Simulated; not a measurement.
# SbSe3N: one candidate of a structure search

Where does this trial cell of SbSe3N go when cell and atoms are let free?

Program: an electronic-structure code. Level of theory: DFT PBE, scalar-relativistic, plane waves, PAW. These are calculated values, not measurements.

### Step 1. The system as given

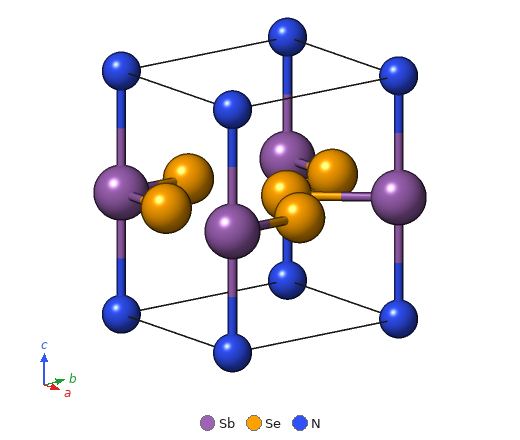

Start, viewed slightly off an axis; antimony purple, selenium orange, nitrogen blue. Atoms on the faces are drawn again on the opposite ones.

Structure file:

```
Sb Se N
1.0
     5.77745    0.00000    0.00000
    -2.88872    5.00342    0.00000
     0.00000    0.00000    5.09054
Sb Se N
1 3 1
Direct
  0.00000 0.00000 0.50000
  0.40377 0.00000 0.50000
  0.00000 0.40377 0.50000
  0.59623 0.59623 0.50000
  0.00000 0.00000 0.00000
```

A structure generator made this guess: random cell by space group and Wyckoff sites (P-62m, No. 189). The dimensions are guesses.

### Step 2. Probe: one point on a coarse mesh

input.yaml

```yaml
crystal:
  lattice:
    - [5.77744881, 0.0, 0.0]
    - [-2.8887244, 5.00341744, 0.0]
    - [0.0, 0.0, 5.09054042]
  atoms:
    - { symbol: Sb, position: [0.0, 0.0, 0.5] }
    - { symbol: Se, position: [0.40377258, 0.0, 0.5] }
    - { symbol: Se, position: [0.0, 0.40377258, 0.5] }
    - { symbol: Se, position: [0.59622742, 0.59622742, 0.5] }
    - { symbol: "N", position: [0.0, 0.0, 0.0] }
basis:
  ecutwfc: 420
kpoints:
  mp_grid: { grid: [3, 3, 4] }
hamiltonian:
  xc: pbe
scf:
  occupations: { method: gaussian, width: 0.1 }
  lower_state_search: "off"
output:
  forces: true
  stress: true
  eigenvalues: true
```

Command:

```console
$ dft run input.yaml --threads 1 --pin off --max-ram 2560MiB --backend cpu --events-out ev --progress --plain --runs-dir out
```

The program printed, shortened:

```text
[...]
SCF converged after 11 iterations
Free energy (F): -23268.299980 eV
[...]
E sigma→0 (E₀):  -23268.276082 eV
Entropy (-TS):   -0.047796 eV (-9.559 meV/atom)
Fermi energy:    4.668480 eV
[...]
--- Forces (eV/Å), atoms counted from 1 ---
  atom   1  Sb    -0.00000000     0.00000000     0.00000000
  atom   2  Se     2.91174362    -0.00000000     0.00000000
  atom   3  Se    -1.45587181     2.52164395     0.00000000
  atom   4  Se    -1.45587181    -2.52164394     0.00000000
  atom   5  N      0.00000000    -0.00000000     0.00000000
[...]
--- Stress (GPa, compression-positive) ---
       13.532868      -0.000000       0.000000
       -0.000000      13.532868       0.000000
        0.000000       0.000000      -9.232843
  P = ⅓ Tr σ = 5.9443 GPa (59.443 kbar)
--- Band table (eV; the first three rows and the last of 9) ---
[...]
```

It took 12 s on 1 thread of Arm Neoverse N1, shared host; peak memory 0.36 GiB.

From the probe: pressure 5.9 GPa, largest force 2.91 eV/Å, gap on this mesh none (metal). A guess like this is first relaxed loosely on the coarse mesh.

### Step 3. A loose first relaxation

input.yaml: that of step 2 with these lines changed.

```diff
@@ -24 +24,6 @@
   eigenvalues: true
+relax:
+  adjacent_minimum: "off"
+  f_tol: 0.04
+  max_steps: 70
+  cell: { stress_tol: 0.4 }
```

Command:

```console
$ dft run input.yaml --threads 1 --pin off --max-ram 2560MiB --backend cpu --events-out ev --progress --plain --runs-dir out
```

The program printed:

```text
Warning: RAYON_NUM_THREADS=1 ignored (pool sized by the plan → 1); use --threads N
Engine: dft, aarch64-unknown-linux-gnu
Pseudopotentials: kind: paw
Pseudopotential: Sb, paw, valence charge 15, recommended cutoff 420 eV (normal), Sb.paw
Pseudopotential: Se, paw, valence charge 16, recommended cutoff 420 eV (normal), Se.paw
Pseudopotential: N, paw, valence charge 5, recommended cutoff 420 eV (normal), N.paw
Functional definition: PBE
  parameter kappa = 0.804
  parameter beta = 0.06672455060314922
  exchange = pbe_x(kappa = kappa, mu = beta*pi^2/3)
  correlation = pbe_c(beta = beta)
Crystal: 5 atoms, lattice volume = 147.152 Å³
Basis set: ecut = 420 eV, 2885 PW (Γ), exchange–correlation on 80×80×72 points (8 copies of the dense FFT grid, shifted against one another)
Bands: 41, of which v1, the nominal top of the filled ones, is band 34 counted from 1 (33 counted from 0)
Symmetry: 12 space group operations
Space group: P-62m (ITA 189), of the structure as read, at distance tolerance 5.3e-5 Å
k-points: 9 of 36 (time reversal used)
Non-local potential: Sb, projectors of the file, l = 0: 2, l = 1: 2, l = 2: 2, l = 3: 2
Non-local potential: Se, projectors of the file, l = 0: 2, l = 1: 2, l = 2: 3, l = 3: 1
Non-local potential: N, projectors of the file, l = 0: 2, l = 1: 2, l = 2: 1
PAW form: soft (Blöchl's): semilocal exchange-correlation on the pseudo side does not see the compensation charge
PAW one-centre angular grid: Sb, 590 points (default); XC on 64 Gauss nodes
PAW one-centre angular grid: Se, 590 points (default); XC on 64 Gauss nodes
PAW one-centre angular grid: N, 110 points (default); XC on 64 Gauss nodes
Initial density: superposition of atomic densities (neutral atoms: chi_scale 0, normalization atom), corrected by the library's trained network
Initial wavefunctions: pseudopotential atomic-orbital guess
Functional: x = pbe(κ = 0.804, μ = 0.2195149727645171), c = pbe(β = 0.06672455060314922)
SCF iter   1: F=—  HF=-23268.451914 eV  |F-HF|=—  |Δ(HF+E_count)|=         —  Δρ=2.70e-2  dr2=2.58e0  ethr=1.77e-3  ⟨swp⟩=8.1  Hψ=1569  notcnv=0
preconditioner: auto → LDOS  [metal: Δε(μ)=0.093 eV  Ē_g=9.189 eV  σ=0.100 eV  W_gap=0.46  n_scr=26 (ndim 8)  ℏωp=16.2 eV  f_vac=0.249  D(μ)=8.76/eV (n_scr^D=70)  β→1.0]
SCF iter   2: F=—  HF=-23268.318265 eV  |F-HF|=—  |Δ(HF+E_count)|=   1.34e-1  Δρ=1.37e-2  dr2=4.19e-1  ethr=1.77e-3  ⟨swp⟩=2.1  Hψ=485  notcnv=0  defer=15
SCF iter   3: F=—  HF=-23268.291097 eV  |F-HF|=—  |Δ(HF+E_count)|=   2.72e-2  Δρ=4.96e-3  dr2=6.33e-2  ethr=6.16e-4  ⟨swp⟩=2.0  Hψ=384  notcnv=0  defer=14
SCF iter   4: F=—  HF=-23268.299907 eV  |F-HF|=—  |Δ(HF+E_count)|=   8.81e-3  Δρ=3.04e-3  dr2=2.76e-2  ethr=9.31e-5  ⟨swp⟩=1.2  Hψ=357  notcnv=0  defer=14
SCF iter   5: F=—  HF=-23268.299812 eV  |F-HF|=—  |Δ(HF+E_count)|=   9.46e-5  Δρ=1.26e-3  dr2=4.98e-3  ethr=4.05e-5  ⟨swp⟩=1.0  Hψ=365  notcnv=0  defer=14
SCF iter   6: F=—  HF=-23268.299948 eV  |F-HF|=—  |Δ(HF+E_count)|=   1.36e-4  Δρ=5.88e-4  dr2=9.52e-4  ethr=7.32e-6  ⟨swp⟩=1.0  Hψ=355  notcnv=0  defer=14
SCF iter   7: F=—  HF=-23268.299988 eV  |F-HF|=—  |Δ(HF+E_count)|=   3.96e-5  Δρ=4.77e-4  dr2=6.94e-4  ethr=1.40e-6  ⟨swp⟩=1.1  Hψ=367  notcnv=0  defer=14
SCF iter   8: F=—  HF=-23268.299991 eV  |F-HF|=—  |Δ(HF+E_count)|=   2.99e-6  Δρ=1.86e-4  dr2=1.04e-4  ethr=1.02e-6  ⟨swp⟩=1.0  Hψ=355  notcnv=0  defer=14
SCF iter   9: F=—  HF=-23268.299990 eV  |F-HF|=—  |Δ(HF+E_count)|=   2.48e-7  Δρ=3.00e-5  dr2=2.64e-6  ethr=1.53e-7  ⟨swp⟩=1.0  Hψ=355  notcnv=0  defer=14
SCF iter  10: F=—  HF=-23268.299980 eV  |F-HF|=—  |Δ(HF+E_count)|=   1.03e-5  Δρ=3.05e-6  dr2=2.74e-8  ethr=1.47e-10  ⟨swp⟩=9.7  Hψ=1585  notcnv=0
SCF iter  11: F=-23268.299980 eV  HF=-23268.299980 eV  |F-HF|=2.55e-11  |Δ(HF+E_count)|=  8.88e-10  Δρ=3.39e-7  dr2=2.45e-10  ethr=4.03e-11  ⟨swp⟩=2.7  Hψ=1081  notcnv=0
SCF 1 converged in 11 iterations: F = -23268.299980 eV  dr2 = 2.45e-10
relax step   1: F+E_penalty+E_count = -23268.29998001 eV  Δ(F+E_penalty+E_count) = +0.000e0 eV  max|allowed force component| = 2.912e0 eV/Å  Δτ_max = 0.0000 Å  P = +5.944 GPa  Ω = 147.152 Å³  (11 SCF iters, dr2 threshold 1.00e-7 eV, accepted)
Crystal: 5 atoms, lattice volume = 148.042 Å³
Basis set: ecut = 420 eV, 2849 PW (Γ), exchange–correlation on 80×80×72 points (8 copies of the dense FFT grid, shifted against one another)
Initial density: handed on by an earlier stage of this run
Initial wavefunctions: those handed on with the density
iter 1 solved again at ethr=2.33e-3 eV; its pass at ethr=3.10e-3 eV (dr2=1.59e0 eV) is discarded
SCF iter   1: F=—  HF=-23269.832184 eV  |F-HF|=—  |Δ(HF+E_count)|=         —  Δρ=2.54e-2  dr2=1.58e0  ethr=2.33e-3  ⟨swp⟩=1.0  Hψ=2220  notcnv=0
preconditioner: auto → LDOS  [metal: Δε(μ)=0.006 eV  Ē_g=8.792 eV  σ=0.100 eV  W_gap=0.03  n_scr=26 (ndim 8)  ℏωp=16.1 eV  f_vac=0.228  D(μ)=11.78/eV (n_scr^D=136)  β→1.0]
SCF iter   2: F=—  HF=-23269.728727 eV  |F-HF|=—  |Δ(HF+E_count)|=   1.03e-1  Δρ=1.25e-2  dr2=3.35e-1  ethr=2.32e-3  ⟨swp⟩=2.0  Hψ=424  notcnv=0
SCF iter   3: F=—  HF=-23269.721914 eV  |F-HF|=—  |Δ(HF+E_count)|=   6.81e-3  Δρ=4.99e-3  dr2=4.97e-2  ethr=4.93e-4  ⟨swp⟩=2.0  Hψ=459  notcnv=0  defer=7
SCF iter   4: F=—  HF=-23269.724912 eV  |F-HF|=—  |Δ(HF+E_count)|=   3.00e-3  Δρ=1.42e-3  dr2=5.84e-3  ethr=7.31e-5  ⟨swp⟩=2.0  Hψ=586  notcnv=0  defer=8
SCF iter   5: F=—  HF=-23269.724748 eV  |F-HF|=—  |Δ(HF+E_count)|=   1.65e-4  Δρ=7.80e-4  dr2=1.85e-3  ethr=8.59e-6  ⟨swp⟩=2.0  Hψ=494  notcnv=0  defer=8
SCF iter   6: F=—  HF=-23269.724857 eV  |F-HF|=—  |Δ(HF+E_count)|=   1.10e-4  Δρ=9.80e-5  dr2=1.08e-5  ethr=2.72e-6  ⟨swp⟩=1.2  Hψ=366  notcnv=0  defer=8
SCF iter   7: F=—  HF=-23269.724918 eV  |F-HF|=—  |Δ(HF+E_count)|=   6.10e-5  Δρ=2.59e-5  dr2=1.30e-6  ethr=1.59e-8  ⟨swp⟩=2.0  Hψ=490  notcnv=0  defer=8
SCF iter   8: F=-23269.724919 eV  HF=-23269.724919 eV  |F-HF|=2.29e-9  |Δ(HF+E_count)|=   1.24e-7  Δρ=7.10e-6  dr2=8.67e-8  ethr=7.35e-10  ⟨swp⟩=9.8  Hψ=1888  notcnv=0
SCF 2 converged in 8 iterations: F = -23269.724919 eV  dr2 = 8.67e-8
relax step   2: F+E_penalty+E_count = -23269.72491852 eV  Δ(F+E_penalty+E_count) = -1.425e0 eV  max|allowed force component| = 5.950e-1 eV/Å  Δτ_max = 0.1294 Å  P = -1.651 GPa  Ω = 148.042 Å³  energy of the carried Pulay correction = -4.220e-4 eV  (8 SCF iters, dr2 threshold 5.00e-7 eV, accepted)
Crystal: 5 atoms, lattice volume = 140.945 Å³
Basis set: ecut = 420 eV, 2727 PW (Γ), exchange–correlation on 80×80×72 points (8 copies of the dense FFT grid, shifted against one another)
iter 1 solved again at ethr=2.68e-3 eV; its pass at ethr=3.10e-3 eV (dr2=1.82e0 eV) is discarded
SCF iter   1: F=—  HF=-23270.303653 eV  |F-HF|=—  |Δ(HF+E_count)|=         —  Δρ=2.77e-2  dr2=1.82e0  ethr=2.68e-3  ⟨swp⟩=1.0  Hψ=2120  notcnv=0
preconditioner: auto → LDOS  [insulator: Δε(μ)=0.114 eV  Ē_g=8.930 eV  σ=0.100 eV  W_gap=0.51  n_scr=26 (ndim 8)  ℏωp=16.6 eV  f_vac=0.197  D(μ)=9.93/eV (n_scr^D=118)  ε∞_Penn≈4.4  β→1.0]
SCF iter   2: F=—  HF=-23270.196253 eV  |F-HF|=—  |Δ(HF+E_count)|=   1.07e-1  Δρ=1.22e-2  dr2=3.77e-1  ethr=2.68e-3  ⟨swp⟩=2.1  Hψ=437  notcnv=0  defer=1
SCF iter   3: F=—  HF=-23270.211098 eV  |F-HF|=—  |Δ(HF+E_count)|=   1.48e-2  Δρ=8.09e-3  dr2=1.55e-1  ethr=5.55e-4  ⟨swp⟩=2.3  Hψ=721  notcnv=0  defer=5
SCF iter   4: F=—  HF=-23270.199664 eV  |F-HF|=—  |Δ(HF+E_count)|=   1.14e-2  Δρ=9.35e-4  dr2=1.51e-3  ethr=2.28e-4  ⟨swp⟩=2.3  Hψ=622  notcnv=0  defer=7
SCF iter   5: F=—  HF=-23270.199927 eV  |F-HF|=—  |Δ(HF+E_count)|=   2.63e-4  Δρ=4.17e-4  dr2=5.78e-4  ethr=2.23e-6  ⟨swp⟩=2.0  Hψ=678  notcnv=0  defer=7
SCF iter   6: F=—  HF=-23270.199957 eV  |F-HF|=—  |Δ(HF+E_count)|=   3.05e-5  Δρ=1.17e-4  dr2=2.76e-5  ethr=8.51e-7  ⟨swp⟩=1.1  Hψ=360  notcnv=0  defer=7
SCF iter   7: F=—  HF=-23270.199975 eV  |F-HF|=—  |Δ(HF+E_count)|=   1.74e-5  Δρ=3.04e-5  dr2=1.19e-6  ethr=4.06e-8  ⟨swp⟩=2.6  Hψ=663  notcnv=0  defer=7
SCF iter   8: F=-23270.199975 eV  HF=-23270.199975 eV  |F-HF|=2.08e-8  |Δ(HF+E_count)|=   1.82e-7  Δρ=7.50e-6  dr2=8.75e-8  ethr=7.35e-10  ⟨swp⟩=10.1  Hψ=2011  notcnv=0
SCF 3 converged in 8 iterations: F = -23270.199975 eV  dr2 = 8.75e-8
relax step   3: F+E_penalty+E_count = -23270.19997490 eV  Δ(F+E_penalty+E_count) = -4.751e-1 eV  max|allowed force component| = 4.841e-1 eV/Å  Δτ_max = 0.0388 Å  P = -2.084 GPa  Ω = 140.945 Å³  energy of the carried Pulay correction = +3.017e-3 eV  (8 SCF iters, dr2 threshold 5.00e-7 eV, accepted)
[... 12 lines left out ...]
relax step   4: F+E_penalty+E_count = -23270.62358891 eV  Δ(F+E_penalty+E_count) = -4.236e-1 eV  max|allowed force component| = 3.023e-1 eV/Å  Δτ_max = 0.0553 Å  P = -1.733 GPa  Ω = 132.901 Å³  energy of the carried Pulay correction = +7.127e-3 eV  (8 SCF iters, dr2 threshold 5.00e-7 eV, accepted)
[... 12 lines left out ...]
relax step   5: F+E_penalty+E_count = -23270.89112151 eV  Δ(F+E_penalty+E_count) = -2.675e-1 eV  max|allowed force component| = 1.807e-1 eV/Å  Δτ_max = 0.0507 Å  P = -0.522 GPa  Ω = 125.112 Å³  energy of the carried Pulay correction = +1.134e-2 eV  (8 SCF iters, dr2 threshold 5.00e-7 eV, accepted)
[... 13 lines left out ...]
relax step   6: F+E_penalty+E_count = -23270.87180632 eV  Δ(F+E_penalty+E_count) = +1.932e-2 eV  max|allowed force component| = 5.089e-3 eV/Å  Δτ_max = 0.0483 Å  P = +2.050 GPa  Ω = 118.427 Å³  energy of the carried Pulay correction = +1.515e-2 eV  (8 SCF iters, dr2 threshold 5.00e-7 eV, rejected (line search))
[... 15 lines left out ...]
relax step   7: F+E_penalty+E_count = -23270.93346104 eV  Δ(F+E_penalty+E_count) = -4.234e-2 eV  max|allowed force component| = 7.230e-3 eV/Å  Δτ_max = 0.0281 Å  P = +0.014 GPa  Ω = 122.628 Å³  energy of the carried Pulay correction = +1.273e-2 eV  (10 SCF iters, accepted)
Basis set: ecut = 420 eV, 2377 PW (Γ), exchange–correlation on 80×80×54 points (8 copies of the dense FFT grid, shifted against one another)
Initial wavefunctions: pseudopotential atomic-orbital guess (no wavefunctions were taken with the density)
iter 1 solved again at ethr=1.79e-7 eV; its pass at ethr=3.10e-3 eV (dr2=1.22e-4 eV) is discarded
SCF iter   1: F=—  HF=-23270.929581 eV  |F-HF|=—  |Δ(HF+E_count)|=         —  Δρ=4.53e-4  dr2=8.20e-6  ethr=1.79e-7  ⟨swp⟩=3.0  Hψ=2469  notcnv=0
preconditioner: auto → LDOS  [metal: Δε(μ)=0.114 eV  Ē_g=9.359 eV  σ=0.100 eV  W_gap=0.49  n_scr=32 (ndim 8)  ℏωp=17.7 eV  f_vac=0.104  D(μ)=4.74/eV (n_scr^D=44)  β→1.0]
SCF iter   2: F=—  HF=-23270.932481 eV  |F-HF|=—  |Δ(HF+E_count)|=   2.90e-3  Δρ=1.41e-5  dr2=3.00e-7  ethr=1.21e-8  ⟨swp⟩=2.0  Hψ=674  notcnv=0
SCF iter   3: F=—  HF=-23270.932485 eV  |F-HF|=—  |Δ(HF+E_count)|=   3.43e-6  Δρ=7.04e-6  dr2=8.38e-8  ethr=4.41e-10  ⟨swp⟩=2.1  Hψ=677  notcnv=0
SCF iter   4: F=—  HF=-23270.932485 eV  |F-HF|=—  |Δ(HF+E_count)|=   1.10e-8  Δρ=2.15e-6  dr2=4.16e-9  ethr=1.23e-10  ⟨swp⟩=2.0  Hψ=672  notcnv=0
SCF iter   5: F=-23270.932485 eV  HF=-23270.932485 eV  |F-HF|=1.82e-11  |Δ(HF+E_count)|=   1.43e-9  Δρ=5.60e-7  dr2=6.08e-10  ethr=4.71e-12  ⟨swp⟩=6.3  Hψ=1572  notcnv=0
SCF 8 converged in 5 iterations: F = -23270.932485 eV  dr2 = 6.08e-10
relax step   8: F+E_penalty+E_count = -23270.93248472 eV  Δ(F+E_penalty+E_count) = +9.763e-4 eV  max|allowed force component| = 7.286e-3 eV/Å  Δτ_max = 0.0000 Å  P = +0.001 GPa  Ω = 122.628 Å³  stress off target by 1.45e-1 GPa  SCF on the basis re-selected at this cell (its energy is not comparable with the rows above)  (5 SCF iters)
basis re-selected at this cell: Δ(F+E_penalty+E_count) = +9.763e-4 eV, ΔP = -0.013 GPa vs the last step (what re-selecting the basis moved, of the pressure what is left beyond the Pulay correction that the steps carried, after the strain that the cell walked since its last selection, with what the two solves' SCF thresholds leave and, on support functions, any second-order correction that the steps lacked; it is no measure of the basis error at this ecutwfc). The dense FFT grid was sized anew with the basis: this SCF ran on 40×40×27 points, the steps before it on 40×40×36, so part of this shift can come from that change (see relax.cell in the input reference). This SCF's stress stands 1.45e-1 GPa from its target on what of the cell is left free (relax.cell.stress_tol is 4.00e-1 GPa) and its largest allowed force component is 7.29e-3 eV/Å (relax.f_tol is 4.00e-2 eV/Å): within both
SCF converged after 5 iterations
Free energy (F): -23270.932485 eV
Harris-Foulkes:  -23270.932485 eV  (|F-HF|=1.82e-11)
Internal energy: -23270.908797 eV  (E = F + TS)
E sigma→0 (E₀):  -23270.920641 eV
Entropy (-TS):   -0.023688 eV (-4.738 meV/atom)
Fermi energy:    6.636587 eV
--- Per-component energies (eV) ---
  E_band       = -1433.723115
  E_kinetic    = 682.467846
  E_local      = -9701.131397  (includes V_loc(G=0)·N_el)
  E_nonlocal   = -1371.323609
  E_hartree    = 4640.887474
  E_xc         = -505.391611
  E_vxc        = -459.453974  (∫ρ·V_xc dr)
  E_paw        = -10441.385969  (= ΣΔE_a)
  E_vpaw       = 133.943820  (= ΣTr[D̂ρ^β])
  E_aug_tail   = -0.001647  (compensation charges beyond the density's cutoff)
  E_ewald      = -6575.029883
  E_smearing   = -0.023688  (= −TS)
  E_closure    = 0.000000  (closes the sum)
  Σ components = -23270.932485   (vs F -23270.932485, Δ=0.00e0)
--- Forces (eV/Å), atoms counted from 1 ---
  atom   1  Sb    -0.00000000    -0.00000000    -0.00000000
  atom   2  Se     0.00728587    -0.00000000     0.00000000
  atom   3  Se    -0.00364293     0.00630975     0.00000000
  atom   4  Se    -0.00364293    -0.00630975    -0.00000000
  atom   5  N     -0.00000000    -0.00000000    -0.00000000
  max |Σ_I F_I| component: 4.15e-17 eV/Å
--- Stress (GPa, compression-positive) ---
       -0.070958       0.000000      -0.000000
        0.000000      -0.070958      -0.000000
       -0.000000      -0.000000       0.145447
  P = ⅓ Tr σ = 0.0012 GPa (0.012 kbar)
--- Band table (eV; the first three rows and the last of 9) ---
  k-point 0: bands = ["-41.2177", "-41.2156", "-41.2156", "-41.2106", "-41.2106", "-41.2044", "-41.0675", "-41.0643", "-41.0643", "-41.0416", "-41.0416", "-41.0404", "-41.0041", "-40.9995", "-40.9995", "-22.7417", "-22.7417", "-22.7233", "-22.5835", "-22.5835", "-8.4271", "-6.3023", "-5.0459", "-5.0459", "0.9424", "0.9424", "1.0257", "1.5709", "1.7767", "5.3634", "6.1473", "6.1473", "6.9474", "6.9474", "7.7774", "8.6293", "8.6293", "12.0376", "12.7128", "12.7128", "14.9573"]
  k-point 1: bands = ["-41.2177", "-41.2156", "-41.2156", "-41.2106", "-41.2106", "-41.2044", "-41.0675", "-41.0644", "-41.0644", "-41.0416", "-41.0416", "-41.0404", "-41.0040", "-40.9994", "-40.9994", "-22.7416", "-22.7416", "-22.7060", "-22.5868", "-22.5868", "-8.0975", "-6.4351", "-4.9714", "-4.9714", "-1.6736", "1.1902", "1.1902", "1.6774", "4.1347", "5.5218", "5.7131", "5.7131", "6.4469", "6.4469", "8.0918", "8.5683", "8.5683", "12.0974", "12.0974", "13.3006", "14.3210"]
  k-point 2: bands = ["-41.2177", "-41.2156", "-41.2156", "-41.2106", "-41.2106", "-41.2044", "-41.0676", "-41.0644", "-41.0644", "-41.0417", "-41.0417", "-41.0405", "-41.0038", "-40.9993", "-40.9993", "-22.7415", "-22.7415", "-22.6886", "-22.5902", "-22.5902", "-7.4692", "-6.8909", "-4.8939", "-4.8939", "-2.7908", "1.4840", "1.4840", "1.7904", "3.4589", "5.1672", "5.1672", "6.0732", "6.0732", "7.0428", "8.5283", "8.5283", "9.5560", "11.8462", "11.8462", "12.1825", "13.6617"]
  k-point 8: bands = ["-41.2161", "-41.2161", "-41.2140", "-41.2122", "-41.2081", "-41.2081", "-41.0660", "-41.0660", "-41.0643", "-41.0417", "-41.0411", "-41.0411", "-41.0016", "-41.0016", "-40.9994", "-22.7414", "-22.7414", "-22.6885", "-22.5902", "-22.5902", "-6.8837", "-6.2096", "-6.2096", "-5.7592", "-2.9200", "3.0060", "3.0060", "3.8365", "3.8365", "4.7970", "5.3974", "5.3974", "5.5285", "6.4327", "6.4327", "7.3596", "9.0725", "9.0725", "10.4949", "12.2012", "13.9062"]
--- Relaxed structure (7 steps of the walk, 6 accepted, 1 SCFs on fresh bases) ---
  F+E_penalty+E_count = -23270.93248472 eV   max|allowed force component| = 7.286e-3 eV/Å   (the final SCF, on the basis selected at the relaxed cell)
  cell:  # Å, volume = 122.6276 Å³
    - [5.954553999761203, -2.9752433438844225e-9, 0.0]
    - [-2.9772769973039654, 5.156795033487063, 0.0]
    - [0.0, 0.0, 3.993550231146145]
  atoms:
    - { symbol: Sb, position: [-5.225508357534333e-19, -1.525513988441111e-18, 0.49999999999999994] }
    - { symbol: Se, position: [0.45611369184103073, -4.426362933670977e-18, 0.49999999999999994] }
    - { symbol: Se, position: [2.7755575615628914e-17, 0.45611369184103073, 0.49999999999999994] }
    - { symbol: Se, position: [0.5438863081589691, 0.543886308158969, 0.49999999999999994] }
    - { symbol: N, position: [-5.225508357534334e-19, -1.5255139884411143e-18, 0.0] }
```

Run time: 1.7 min. Hardware: 1 thread of Arm Neoverse N1, shared host; peak memory 0.38 GiB.

Step by step:

| step | energy from step 1 (eV/cell) | largest force component (eV/Å) | pressure (GPa) | volume (Å³) |
| --- | --- | --- | --- | --- |
| 1 | 0.0000 | 2.9117 | 5.94 | 147.15 |
| 2 | -1.4249 | 0.5950 | -1.65 | 148.04 |
| 3 | -1.9000 | 0.4841 | -2.08 | 140.94 |
| 4 | -2.3236 | 0.3023 | -1.73 | 132.90 |
| 5 | -2.5911 | 0.1807 | -0.52 | 125.11 |
| 6 | -2.5718 | 0.0051 | 2.05 | 118.43 |
| 7 | -2.6335 | 0.0072 | 0.01 | 122.63 |
| 8 | -2.6325 | 0.0073 | 0.00 | 122.63 |

Step 1 is the start. Step 8 repeats the geometry before it on a plane-wave basis chosen anew for that cell, so its energy need not be comparable with the rows above. Step 6 was tried and not accepted.

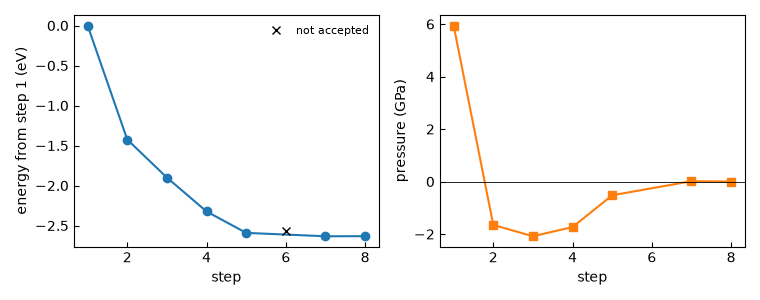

Energy and pressure along the relaxation.

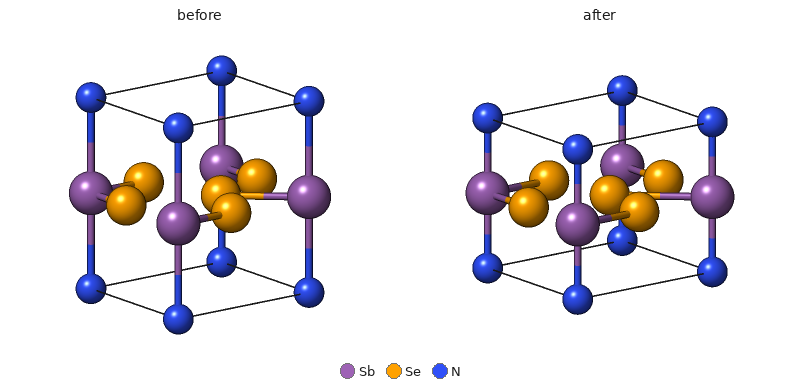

The structure before (left) and after (right) the relaxation, drawn at the same scale.

|  | before | after | change |
| --- | --- | --- | --- |
| a (Å) | 5.777 | 5.955 | +3.1 % |
| b (Å) | 5.777 | 5.955 | +3.1 % |
| c (Å) | 5.091 | 3.994 | -21.5 % |
| volume (Å³/atom) | 29.43 | 24.53 | -16.7 % |
| shortest distance (Å) | 2.333 | 1.997 | -14.4 % |
| space group (0.01 Å) | P-62m | P-62m | same |

Forces and stress were held to the start's 12 operations: a distortion of lower symmetry was not tested.

(Part 1 of 2 ends here.)
